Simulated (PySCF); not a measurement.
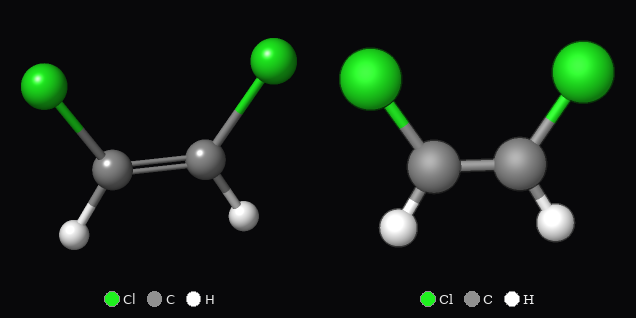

Two views of one molecule.

Computed geometry: PBE0-D3(BJ)/def2-TZVP optimisation. No frequency run is at hand to confirm it as a minimum.

Description:

It has 6 atoms: 2 carbon, 2 hydrogen and 2 chlorine (C₂H₂Cl₂). As SMILES it reads `Cl/C=C\Cl`. It has no ring. Among its groups: alkene, C–Cl bond. The point group is C2v. All atoms lie on one plane. Coordination: 2 C trigonal planar.

The parts below concern this one geometry. Atoms keep their numbers from picture to picture.

### Polarisability

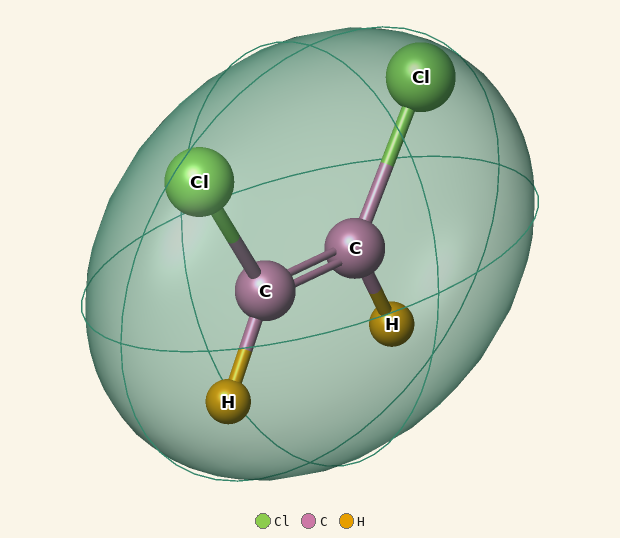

The ellipsoid shows the static dipole polarisability: its half-axes are proportional to the principal values. No frequency run is at hand to confirm it as a minimum. Level of theory: ωB97X-D/aug-cc-pVTZ (PySCF 2.14.0).

How large and how anisotropic is the polarisability?

Answer. Principal values 38.6, 52.8, 70.7 bohr³; mean 54.0 bohr³ (8.01 Å³); anisotropy 27.9 bohr³, so the longest axis is 1.83 times the shortest.

### NMR shielding

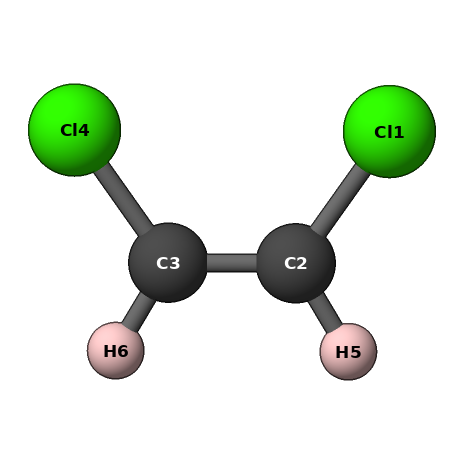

No frequency run is at hand to confirm it as a minimum. Properties computed with GIAO ωB97X-D/pcSseg-2 NMR shielding, non-relativistic, IEF-PCM chloroform (PySCF 2.14.0). Principal shieldings σ11 ≤ σ22 ≤ σ33, span Ω = σ33 − σ11, skew κ = 3(σiso − σ22)/Ω.

Give the shielding tensors of the C atoms.

| atom | σ11 | σ22 | σ33 | σiso | Ω | κ |
| --- | --- | --- | --- | --- | --- | --- |
| C2, C3 | −60.0 | 80.4 | 126.7 | 49.1 | 186.7 | −0.50 |

Shieldings and span in ppm.

### Excitation

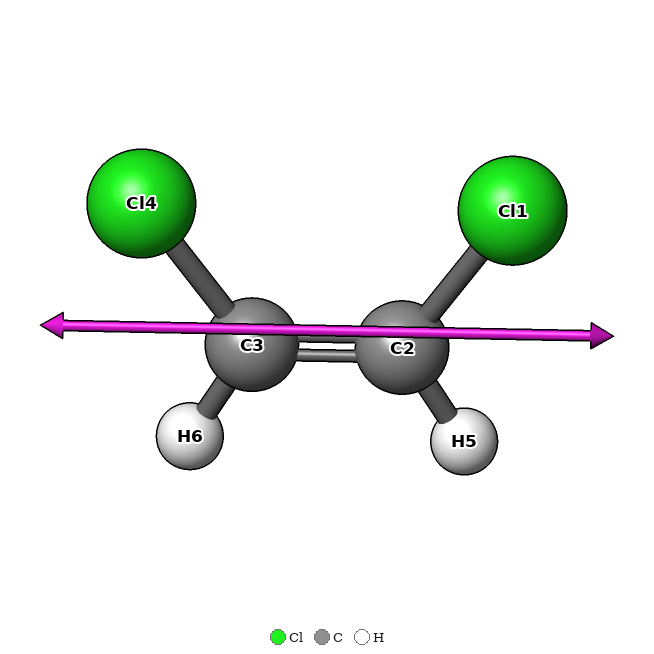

The double arrow shows the direction of the transition dipole to excited singlet state 2 (its length means nothing). No frequency run is at hand to confirm it as a minimum. Properties computed with TDDFT ωB97X-D/aug-cc-pVTZ, vertical, gas phase, core orbitals frozen in the response (PySCF 2.14.0).

How is the transition polarised?

Answer. In the molecular plane, nearly parallel to the C2–C3 bond.

Give its energy, strength and character.

Answer. 6.49 eV (191 nm), oscillator strength 0.33, mainly HOMO → LUMO+2 (weight 0.96); transition dipole 3.66 D.

Wall times with 6 atoms in the input: wB97X-D/pcSseg-2 NMR shielding, 12 s; TDDFT wB97X-D/aug-cc-pVTZ, 33 s; PBE0-D3(BJ)/def2-TZVP geometry optimisation, 57 s. They ran on one thread of Arm Neoverse V1. The times give a sense of scale, and aren't a controlled comparison. The hosts were shared, so the times are rough.
